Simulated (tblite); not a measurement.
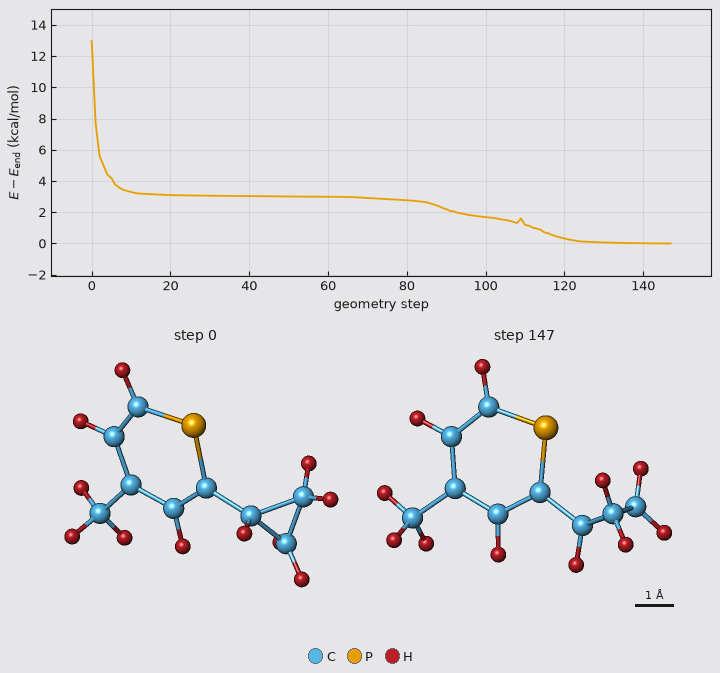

First and last geometry of a relaxation of C9H11P, with the history of the run. The picture is a ball-and-stick view, seen at a tilt.

Level of theory: GFN2-xTB geometry optimisation, gas phase in tblite. 

**Read the history and describe the run.**

It converged. An H atom moves most after the best rigid fit: 2.28 Å. By element the largest moves are H 2.28 Å, P 1.17 Å, C 1.13 Å. Near-neighbour distances that change, for instance: C–P 1.865 → 1.753 Å, C–P 1.835 → 1.729 Å, C–C 1.421 → 1.388 Å, C–C 1.502 → 1.478 Å. Among the angles between lasting bonds that change: C–C–C 123.4° → 118.6°, P–C–C 115.4° → 118.1°, C–C–H 119.6° → 116.9°. Among other motions, torsion angles change about C–C by about 100°. Over 147 geometry steps the energy falls by 13.0 kcal/mol.

| step | E − E(0), kcal/mol |
| --- | --- |
| 0 | 0.00 |
| 1 | -5.28 |
| 2 | -7.36 |
| 3 | -7.96 |
| 4 | -8.56 |
| 5 | -8.77 |
| 6 | -9.20 |
| 7 | -9.38 |
| 8 | -9.52 |
| 9 | -9.59 |
| 10 | -9.66 |
| 17 | -9.83 |
| 24 | -9.88 |
| 32 | -9.91 |
| 39 | -9.93 |
| 46 | -9.95 |
| 53 | -9.96 |
| 60 | -9.96 |
| 68 | -10.01 |
| 75 | -10.12 |
| 82 | -10.23 |
| 89 | -10.67 |
| 97 | -11.18 |
| 104 | -11.42 |
| 111 | -11.82 |
| 118 | -12.51 |
| 125 | -12.84 |
| 133 | -12.92 |
| 140 | -12.95 |
| 147 | -12.96 |
